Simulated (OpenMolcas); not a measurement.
# A ladder of methods for B2NH5 (SMILES BNB)

B2NH5: 8 atoms, total charge 0, spin state singlet. As SMILES, `BNB`. The coordinates come from a PBE0-D4/def2-TZVP relaxation.

| atom | x (Å) | y (Å) | z (Å) |
| --- | --- | --- | --- |
| B | -0.8282 | 0.6549 | -0.6933 |
| N | 0.2600 | 0.3777 | 0.1708 |
| B | 0.6952 | -0.9109 | 0.5677 |
| H | -1.4494 | -0.2614 | -1.1401 |
| H | -1.0978 | 1.7912 | -0.9541 |
| H | 0.7710 | 1.1695 | 0.5365 |
| H | 1.6316 | -1.0142 | 1.3056 |
| H | 0.1097 | -1.8641 | 0.1509 |

Each level gives the energy change with the B1–H5 bond stretched from 1.197 to 1.556 Å (eV). The values are calculated.

| level | kind | program | value (eV) | CPU time (all runs) |
| --- | --- | --- | --- | --- |
| HF/aug-cc-pVDZ (restricted) | Hartree–Fock | OpenMolcas | 0.93 | 25 s |
| BLYP/aug-cc-pVDZ (restricted) | GGA | OpenMolcas | 0.79 | 92 s |
| PBE/aug-cc-pVDZ (restricted) | GGA | OpenMolcas | 0.78 | 98 s |
| r2SCAN/aug-cc-pVDZ (restricted) | meta-GGA | OpenMolcas | 0.84 | 2.3 min |
| B3LYP/aug-cc-pVDZ (restricted) | global hybrid | OpenMolcas | 0.86 | 93 s |
| BHLYP/aug-cc-pVDZ (restricted) | global hybrid | OpenMolcas | 0.93 | 86 s |
| B2PLYP/aug-cc-pVDZ (restricted) | double hybrid | OpenMolcas | 0.88 | 77 s |
| MP2/aug-cc-pVDZ (restricted) | perturbation theory | OpenMolcas | 0.88 | 23 s |

The first shape isn't each level's own minimum. The values span 0.78 to 0.93 eV. Times are those of the runs behind each value, whatever else they computed, on shared processors: orders of magnitude only.

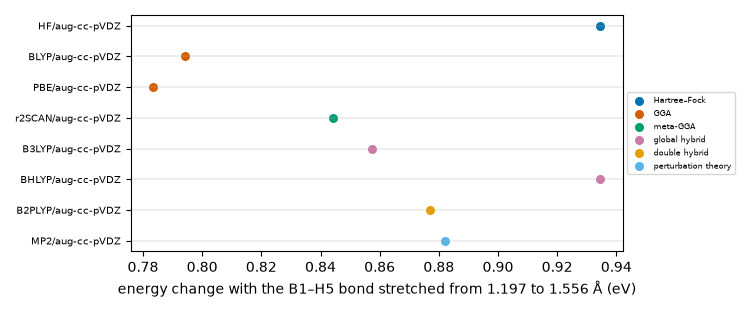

The values of the table, level by level.
